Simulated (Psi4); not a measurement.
Interaction calculation of SO2F4 (part 1 of 2)

SO2F4, SMILES FOF.O=S(F)F, computed with B97-3c/def2-mTZVP, RKS (Psi4 1.11).

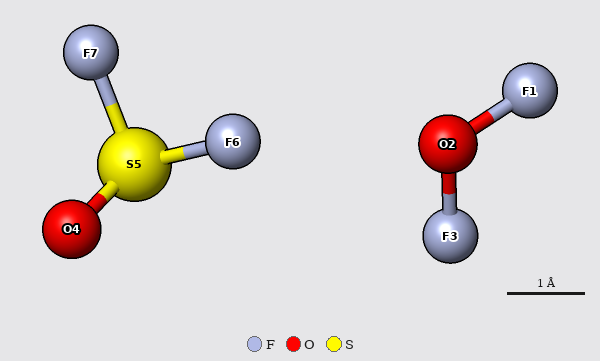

Fig. 1: The structure (ball-and-stick view, seen on its broad side; atoms are numbered from 1 in the order of the input).

**Input file (calc.py)**
```python
import psi4

psi4.set_memory(1600000000)
psi4.set_num_threads(1)
psi4.core.set_output_file('f4o2s.out', False)

molecule = psi4.geometry("""
0 1
F      0.956190    -0.330530     0.490900
O      0.000730     0.544900     0.060070
F     -0.956920    -0.214370    -0.550970
--
0 1
O     -1.725700     3.761720    -3.461560
S     -0.577220     2.929440    -3.420280
F     -0.339490     2.566410    -1.892840
F      0.681070     3.896580    -3.473090
symmetry c1
no_reorient
no_com
""")

psi4.set_options({
    'reference': 'rks',
})

E = psi4.energy("b97-3c", bsse_type='nocp')
print(f'b97-3c energy: {E:.10f} Eh')
```

Run as:
```bash
python calc.py
```

**Log**
```
Psi4 1.11 release

   => Loading Basis Set <=

    Name: DEF2-MTZVP
    Role: ORBITAL
    Keyword: BASIS

   => B973C: Empirical Dispersion <=

        s6 =       1.000000
        s8 =       1.500000
        a1 =       0.370000
        a2 =       4.100000
        s9 =       1.000000

         ---------------------------------------------------------
                                   SCF
                              RKS Reference
                        1 Threads,   1525 MiB Core
         ---------------------------------------------------------

  ==> Geometry <==

    Molecular point group: c1
    Full point group: C1

    Geometry (in Bohr), charge = 0, multiplicity = 1:

       Center              X                  Y                   Z               Mass
    ------------   -----------------  -----------------  -----------------  -----------------
         F            1.806937223902    -0.624611176248     0.927666554987    18.998403162730
         O            0.001379500072     1.029711765762     0.113515848356    15.994914619570
         F           -1.808316723973    -0.405100589514    -1.041182403343    18.998403162730

  Running in c1 symmetry.

  Rotational constants: A =      2.20027  B =      0.37290  C =      0.31886 [cm^-1]
  Rotational constants: A =  65962.46551  B =  11179.34969  C =   9559.24445 [MHz]
  Nuclear repulsion =   75.433387251189387

  Charge       = 0
  Multiplicity = 1
  Electrons    = 26
  Nalpha       = 13
  Nbeta        = 13

  ==> Algorithm <==

  SCF Algorithm Type is DF.
  DIIS enabled.
  MOM disabled.
  Fractional occupation disabled.
  Guess Type is SAD.
  Energy threshold   = 1.00e-06
  Density threshold  = 1.00e-06
  Integral threshold = 1.00e-12

  ==> Primary Basis <==

  Basis Set: DEF2-MTZVP
    Blend: DEF2-MTZVP
    Number of shells: 28
    Number of basis functions: 62
    Number of Cartesian functions: 66
    Spherical Harmonics?: true
    Max angular momentum: 2

  ==> DFT Potential <==

   => LibXC <=

    Version 7.1.2

   => Composite Functional: B973C <=

    Deriv               =              1
    GGA                 =           TRUE
    Meta                =          FALSE

    Exchange Hybrid     =          FALSE
    MP2 Hybrid          =          FALSE

   => Exchange-Correlation Functionals <=

   => LibXC Density Thresholds  <==

    XC_GGA_XC_B97_3C:  1.00E-14

   => Molecular Quadrature <=

    Radial Scheme          =       TREUTLER
    Pruning Scheme         =           NONE
    Nuclear Scheme         =       TREUTLER

    Blocking Scheme        =         OCTREE
    BS radius alpha        =              1
    Pruning alpha          =              1
    Radial Points          =             75
    Spherical Points       =            302
    Total Points           =          65822
    Total Blocks           =            554
    Max Points             =            254
    Max Functions          =             60
    Weights Tolerance      =       1.00E-15

   => Loading Basis Set <=

    Name: (DEF2-MTZVP AUX)
    Role: JKFIT
    Keyword: DF_BASIS_SCF

  ==> Integral Setup <==

  DFHelper Memory: AOs need 0.008 GiB; user supplied 1.014 GiB.
  SCF_SUBTYPE=INCORE selected. In-core MEM_DF algorithm will be used.
  Using in-core AOs.

  ==> MemDFJK: Density-Fitted J/K Matrices <==

    J tasked:                   Yes
    K tasked:                    No
    wK tasked:                   No
    Memory [MiB]:              1038
    Algorithm:                 Core
    Schwarz Cutoff:           1E-12
    Mask sparsity (%):       0.8325
    Fitting Condition:        1E-10

   => Auxiliary Basis Set <=

  Basis Set: (DEF2-MTZVP AUX)
    Blend: DEF2-UNIVERSAL-JKFIT
    Number of shells: 75
    Number of basis functions: 231
    Number of Cartesian functions: 279
    Spherical Harmonics?: true
    Max angular momentum: 4

  Cached 100.0% of DFT collocation blocks in 0.104 [GiB].

  Minimum eigenvalue in the overlap matrix is 2.4086550449E-03.
  Reciprocal condition number of the overlap matrix is 5.2690148815E-04.
    Using symmetric orthogonalization.

  ==> Pre-Iterations <==

  SCF Guess: Superposition of Atomic Densities via on-the-fly atomic UHF (no occupation information).

   -------------------------
    Irrep   Nso     Nmo
   -------------------------
     A         62      62
   -------------------------
    Total      62      62
   -------------------------

  ==> Iterations <==

                           Total Energy        Delta E     RMS |[F,P]|

   @DF-RKS iter SAD:  -274.35484262226430   -2.74355e+02   0.00000e+00
   @DF-RKS iter   1:  -274.55269168577610   -1.97849e-01   5.11977e-03 ADIIS/DIIS
   @DF-RKS iter   2:  -274.53028083109507    2.24109e-02   6.85426e-03 ADIIS/DIIS
   @DF-RKS iter   3:  -274.56424649418312   -3.39657e-02   3.53687e-03 ADIIS/DIIS
   @DF-RKS iter   4:  -274.58041848269306   -1.61720e-02   3.77501e-04 ADIIS/DIIS
   @DF-RKS iter   5:  -274.58060348702855   -1.85004e-04   6.88919e-05 DIIS
   @DF-RKS iter   6:  -274.58060977196925   -6.28494e-06   6.46604e-06 DIIS
   @DF-RKS iter   7:  -274.58060973853657    3.34327e-08   8.24544e-06 DIIS
   @DF-RKS iter   8:  -274.58060982577791   -8.72413e-08   6.88593e-07 DIIS
  Energy and wave function converged.

  ==> Post-Iterations <==

   Electrons on quadrature grid:
      Ntotal   =   26.0000139009 ; deviation = 1.390e-05

    Orbital Energies [Eh]
    ---------------------

    Doubly Occupied:

       1A    -24.325030     2A    -24.324814     3A    -18.958369
       4A     -1.271633     5A     -1.152947     6A     -0.860476
       7A     -0.590103     8A     -0.528486     9A     -0.492982
      10A     -0.401587    11A     -0.395167    12A     -0.391021
      13A     -0.269992

    Virtual:

      14A     -0.125245    15A     -0.084070    16A      0.266877
      17A      0.323392    18A      0.340739    19A      0.342278
      20A      0.371748    21A      0.376781    22A      0.399698
      23A      0.412282    24A      0.455649    25A      0.594452
      26A      0.642632    27A      0.647483    28A      0.653975
      29A      0.680545    30A      0.696542    31A      1.067257
      32A      1.144704    33A      1.599621    34A      1.619526
      35A      1.725196    36A      1.853343    37A      1.925176
      38A      1.940665    39A      1.959848    40A      2.069663
      41A      2.075338    42A      2.099060    43A      2.257166
      44A      2.291886    45A      2.449074    46A      2.489926
      47A      2.574776    48A      2.575463    49A      2.681208
      50A      2.829189    51A      2.838020    52A      3.057611
      53A      3.117785    54A      3.145146    55A      3.229558
      56A      3.546665    57A      3.758312    58A      4.582602
      59A      4.725615    60A     42.942149    61A     56.485673
      62A     56.738778

    Final Occupation by Irrep:
              A
    DOCC [    13 ]
    NA   [    13 ]
    NB   [    13 ]

  @DF-RKS Final Energy:  -274.58060982577791

   => Energetics <=

    Nuclear Repulsion Energy =             75.4333872511893873
    One-Electron Energy =                -531.5494772751268329
    Two-Electron Energy =                 210.6876744433723161
    DFT Exchange-Correlation Energy =     -29.1467760126828352
    Empirical Dispersion Energy =          -0.0054182325299353
    VV10 Nonlocal Energy =                  0.0000000000000000
    Total Energy =                       -274.5806098257779126

Computation Completed

Properties will be evaluated at   0.000000,   0.000000,   0.000000 [a0]

Properties computed using the SCF density matrix

 Multipole Moments:

 ------------------------------------------------------------------------------------
     Multipole            Electronic (a.u.)      Nuclear  (a.u.)        Total (a.u.)
 ------------------------------------------------------------------------------------

 L = 1.  Multiply by 2.5417464519 to convert [e a0] to [Debye]
 Dipole X            :          0.0023731           -0.0013795            0.0009936
 Dipole Y            :          1.0967384           -1.0297118            0.0670266
 Dipole Z            :          0.1214031           -0.1135158            0.0078872
 Magnitude           :                                                    0.0674964

 ------------------------------------------------------------------------------------

	total time  =          2 seconds =       0.03 minutes

    Psi4 run time: 0:00:01.42

    -----------------------------------------------------------------------
                               Psi4 1.11 release

    h
    h
    h

    -----------------------------------------------------------------------

    Memory:     1.5 GiB
    Threads:    1
                ecpint, einsums, f̶o̶r̶t̶e̶, gauxc, gcp, g̶d̶m̶a̶, geometric, g̶p̶u̶_̶d̶f̶c̶c̶,
                i̶n̶t̶e̶g̶r̶a̶t̶o̶r̶x̶x̶, i̶p̶i̶, libefp, m̶d̶i̶, m̶p̶2̶d̶, m̶r̶c̶c̶, ooo,
                o̶p̶e̶n̶f̶e̶r̶m̶i̶o̶n̶p̶s̶i̶4̶, pcmsolver, p̶s̶i̶4̶f̶o̶c̶k̶c̶i̶, p̶s̶i̶x̶a̶s̶,
                p̶y̶e̶i̶n̶s̶u̶m̶s̶, r̶e̶s̶p̶, s̶i̶m̶i̶n̶t̶, s̶n̶s̶m̶p̶2̶,
                v̶2̶r̶d̶m̶_̶c̶a̶s̶s̶c̶f̶

  ==> Geometry <==

    Molecular point group: c1
    Full point group: C1

    Geometry (in Bohr), charge = 0, multiplicity = 1:

       Center              X                  Y                   Z               Mass
    ------------   -----------------  -----------------  -----------------  -----------------
         O           -3.261100374703     7.108620560657    -6.541400366840    15.994914619570
         S           -1.090787714137     5.535839300961    -6.463392472381    31.972071174400
         F           -0.641543122332     4.849812025636    -3.576949199312    18.998403162730
         F            1.287035772266     7.363469025937    -6.563188909066    18.998403162730

  Running in c1 symmetry.

  Rotational constants: A =      0.27501  B =      0.00939  C =      0.00918 [cm^-1]
  Rotational constants: A =   8244.56057  B =    281.54218  C =    275.16184 [MHz]
  Nuclear repulsion =  193.929369058925090

  Charge       = 0
  Multiplicity = 1
  Electrons    = 42
  Nalpha       = 21
  Nbeta        = 21

  ==> Primary Basis <==

  Basis Set: DEF2-MTZVP
    Blend: DEF2-MTZVP
    Number of shells: 38
    Number of basis functions: 84
    Number of Cartesian functions: 89
    Spherical Harmonics?: true
    Max angular momentum: 2

   => Molecular Quadrature <=

    Radial Scheme          =       TREUTLER
    Pruning Scheme         =           NONE
    Nuclear Scheme         =       TREUTLER

    Blocking Scheme        =         OCTREE
    BS radius alpha        =              1
    Pruning alpha          =              1
    Radial Points          =             75
    Spherical Points       =            302
    Total Points           =          86898
    Total Blocks           =            701
    Max Points             =            256
    Max Functions          =             80
    Weights Tolerance      =       1.00E-15

  ==> Integral Setup <==

  DFHelper Memory: AOs need 0.021 GiB; user supplied 0.944 GiB.
  SCF_SUBTYPE=INCORE selected. In-core MEM_DF algorithm will be used.
  Using in-core AOs.

  ==> MemDFJK: Density-Fitted J/K Matrices <==

    J tasked:                   Yes
    K tasked:                    No
    wK tasked:                   No
    Memory [MiB]:               966
    Algorithm:                 Core
    Schwarz Cutoff:           1E-12
    Mask sparsity (%):       1.3322
    Fitting Condition:        1E-10

   => Auxiliary Basis Set <=

  Basis Set: (DEF2-MTZVP AUX)
    Blend: DEF2-UNIVERSAL-JKFIT
    Number of shells: 113
    Number of basis functions: 359
    Number of Cartesian functions: 434
    Spherical Harmonics?: true
    Max angular momentum: 4

  Cached 100.0% of DFT collocation blocks in 0.174 [GiB].

  Minimum eigenvalue in the overlap matrix is 2.3465810881E-03.
  Reciprocal condition number of the overlap matrix is 4.7784011659E-04.
    Using symmetric orthogonalization.

  ==> Pre-Iterations <==

  SCF Guess: Superposition of Atomic Densities via on-the-fly atomic UHF (no occupation information).
```

The Psi4 run behind this (7 atoms in its input) took 10 s of wall time on one thread of Intel Xeon 6975P-C (Granite Rapids). The host was shared with other jobs, which can slow a run.
